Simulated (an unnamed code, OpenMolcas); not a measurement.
# A small benchmark: dipole moment

6 molecules with halogens; the dipole moment in D, computed less measured. Shapes, held fixed at every level: PBE0-D4/def2-TZVP. No vibrational averaging. Dipoles are compared by magnitude; molecules under 1 D, whose direction can flip, are left out. Programs: unnamed code, OpenMolcas 26.06. A level may come from different programs for different species; with the same settings they agree closely. Measured values: NIST CCCBDB.

Levels: A = PBE/def2-SVPD; B = PBE-D4/def2-TZVPP; C = B3LYP/6-31G* (Cartesian functions).

```
                    molecule  measured      A      B      C
     CH2Br2 (dibromomethane)      1.43  -0.05   0.00  +0.20
     CHF3 (trifluoromethane)      1.65  -0.15  -0.22  -0.26
C2H2F2 (vinylidene fluoride)      1.38  -0.22  -0.39  -0.43
       C2H3Cl (SMILES C=CCl)      1.45  -0.08  -0.19  +0.06
   C2HF3 (trifluoroethylene)      1.40  -0.24  -0.31  -0.29
        C2H5Br (bromoethane)      2.03  +0.07  +0.04  +0.21
```

(1) Sum up the errors.

## Answers

(1) 
```
                             level           kind  mean error  mean absolute error  worst case
                     PBE/def2-SVPD            GGA      -0.112                0.135       C2HF3
                 PBE-D4/def2-TZVPP            GGA      -0.178                0.192      C2H2F2
B3LYP/6-31G* (Cartesian functions)  global hybrid      -0.085                0.242      C2H2F2
```

On this set PBE/def2-SVPD has the smallest mean absolute error and B3LYP/6-31G* (Cartesian functions) the largest. PBE/def2-SVPD is too low in 5 of 6; PBE-D4/def2-TZVPP is too low in 4 of 6. The levels differ in basis as well as in method. The tabulated value of C2HF3 is in doubt (older tables, estimates, or at odds with other calculations) and kept here. Over the 5 molecules whose values aren't doubted the mean absolute errors are A 0.114; B 0.168; C 0.232. Relativity is left out for Br. The set is small.

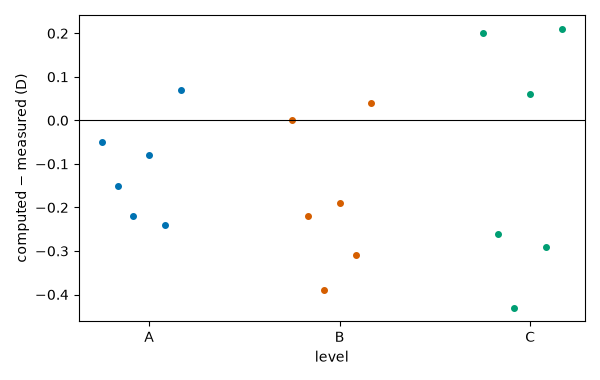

Errors of each level, one point a molecule.

Run times, on various Arm Neoverse and Intel Xeon processors (where recorded). For example: PBE-D4/def2-TZVPP single point in the unnamed code (6 runs, 5 to 8 atoms), 0.55 to 2.7 s each on 2 to 4 threads; PBE0-D4/def2-TZVP vibrational analysis in the unnamed code (6 runs, 5 to 8 atoms), 11 to 80 s each on 2 to 4 threads. Some hosts were shared, and the unnamed code was a development build.
